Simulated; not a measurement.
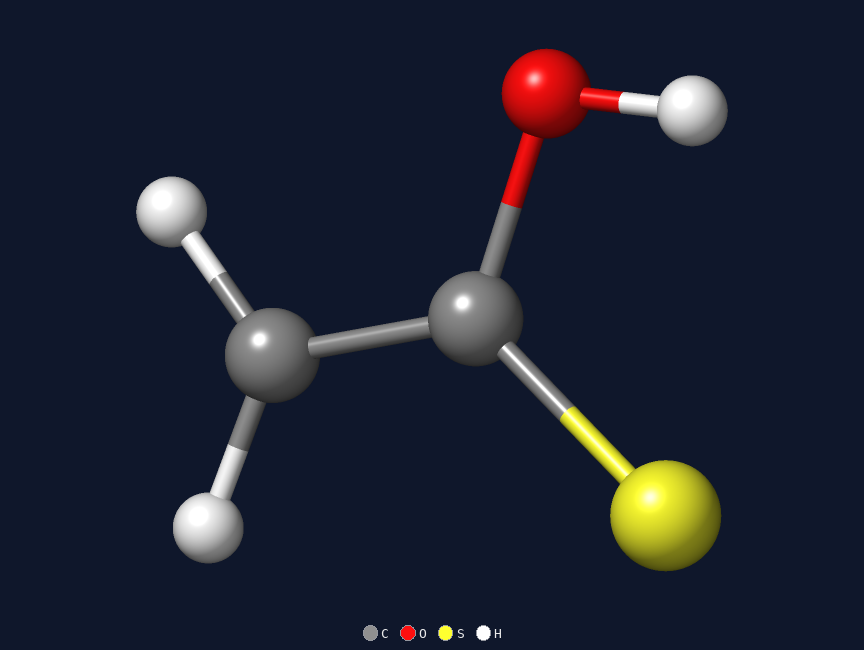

Ball-and-stick drawing of a structure. Every bond is drawn as one stick, whatever its order.

State: charge −1, singlet. The computed structure is the end point of a PBE-D4/def2-SVPD optimisation. No frequency run is at hand to confirm it as a minimum.

Description:

It has 7 atoms: 2 carbon, 3 hydrogen, 1 oxygen and 1 sulfur (C₂H₃OS⁻). The point group is Cs. All atoms lie on one plane. Coordination: 2 C trigonal planar; 1 O bent.

Time and hardware: a run of the calculation behind this (7 atoms in its input) took 22 s of wall time on 2 threads of Intel Xeon Platinum 8259CL. The host was shared, so the time is rough. The program was a development build.
